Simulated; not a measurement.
## Electronic structure of ClGaH5N in real space

Input

```
crystal:
  periodic: [false, false, false]
  atoms:
    - { symbol: Ga, position_ang: [0.031548, 0.415371, -0.075158] }
    - { symbol: Cl, position_ang: [-0.14952, 0.558744, 2.140124] }
    - { symbol: H, position_ang: [1.481933, 0.567993, -0.599804] }
    - { symbol: H, position_ang: [-1.335637, 0.377903, -0.801649] }
    - { symbol: "N", position_ang: [0.103647, -2.519618, 0.946268] }
    - { symbol: H, position_ang: [-0.571566, -3.269206, 0.79148] }
    - { symbol: H, position_ang: [1.005299, -2.953256, 1.146842] }
    - { symbol: H, position_ang: [-0.176904, -1.994232, 1.796496] }
basis:
  gaussian: { orbitals: def2-SVP }
hamiltonian:
  xc: r2scan
relax:
  f_tol: 0.03
  max_steps: 50
output:
  orbitals: {}
```

Launched as:

```sh
dft run input.yaml --threads 2 --pin off --max-ram 3072MiB --backend cpu --events-out ev --progress --plain --runs-dir out
```

The fields are those of the run's last geometry, not of the input's.

Method: RKS r2SCAN/def2-SVP.

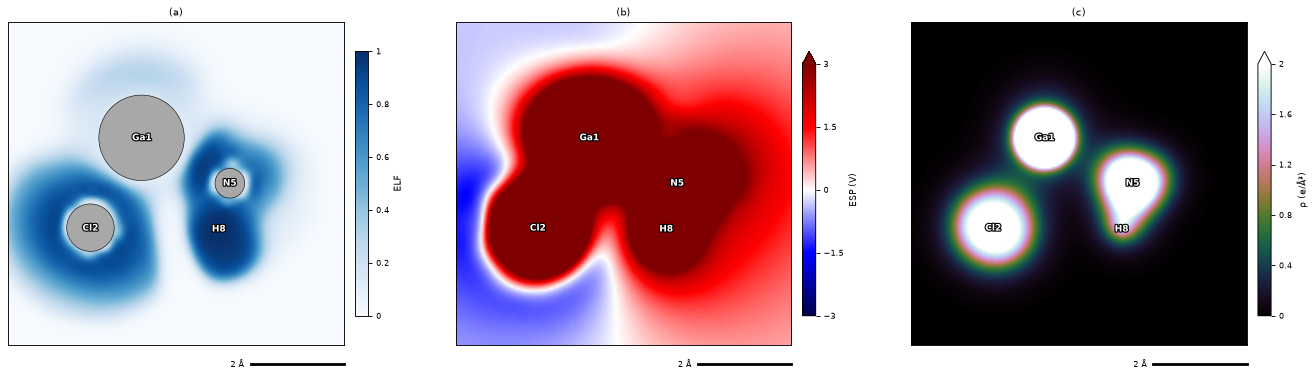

Figure 1. (a) electron localisation function; (b) electrostatic potential; (c) electron density on the plane of atoms Cl2, Ga1 and N5. Grey discs cover the atomic cores in the ELF map.

**What does the map show?**

- The section cuts through Ga, Cl, N and H sites.
- Ga–N (2.13 Å): ρ is about 0.47 e/Å³ halfway; the ELF peaks at about 0.95 in the valence shell of N, 0.7 Å from its nucleus, and is about 0.30 at the midpoint.
- Ga–Cl (2.22 Å): the density is about 0.59 e/Å³ at the midpoint; the ELF peaks at about 0.85 in the valence shell of Cl, 0.8 Å from its nucleus, and is about 0.55 at the midpoint.
- N–H (1.02 Å): ρ at the midpoint is about 2.8 e/Å³; the ELF climbs to about 1 towards the hydrogen, as it does in any bond to H; an ordinary covalent bond to hydrogen.
- The ELF also peaks beside Cl2, away from the bonds: lone-pair regions.
- In this plane, outside the dense part of the molecule, the potential is most negative (−1.5 V) near Cl2.

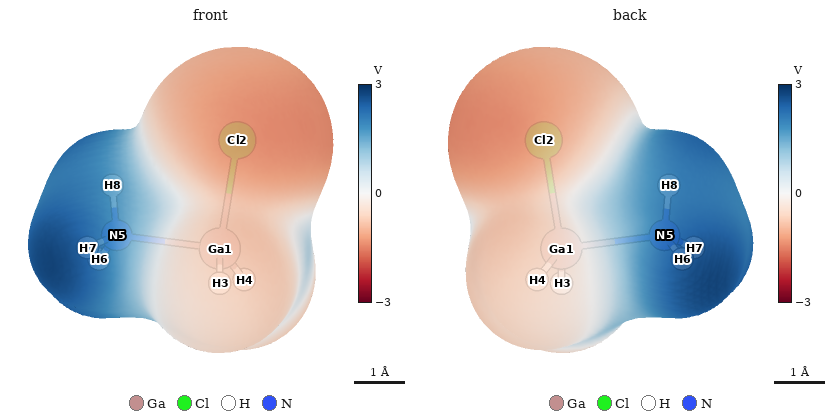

Figure 2. The electrostatic potential painted on the density surface at 0.002 e/bohr³, seen from the front and from behind; the colour scale runs from red (negative) to blue (positive).

**Describe the electrostatic potential map.**

The most negative region (about −1.4 V, or −32 kcal/mol for a unit charge) lies over Cl2, the most positive (about +2.8 V, or +65 kcal/mol for a unit charge) over H6 and H7.

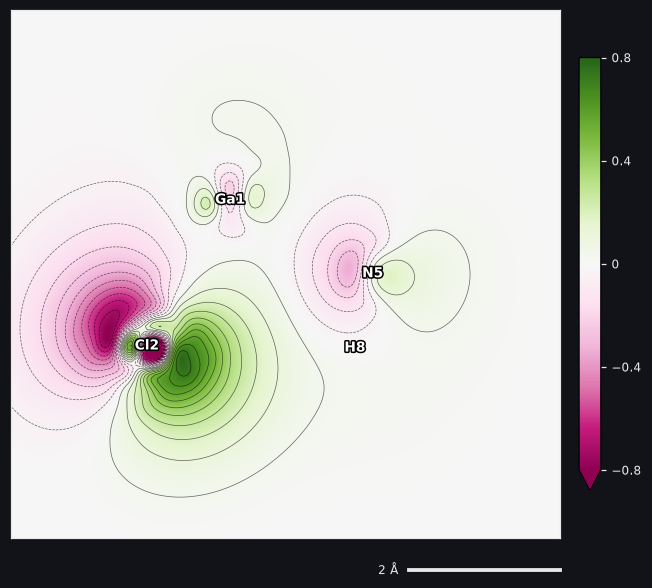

Figure 3. The HOMO−1 on the plane of atoms Cl2, Ga1 and N5 (values in Å⁻³ᐟ²; the overall sign is arbitrary).

**What is the character of this orbital?**

By Hirshfeld shares it lies mainly on Cl2 (about 90 %); largely a lone pair of Cl2. Its energy is −6.84 eV.

The r2SCAN/def2-SVP relaxation behind this (8 atoms in its input) took 26 s of wall time on 2 threads of Arm Neoverse V1, with a peak memory of 0.15 GiB. The host was shared with other jobs. The program was a development build.
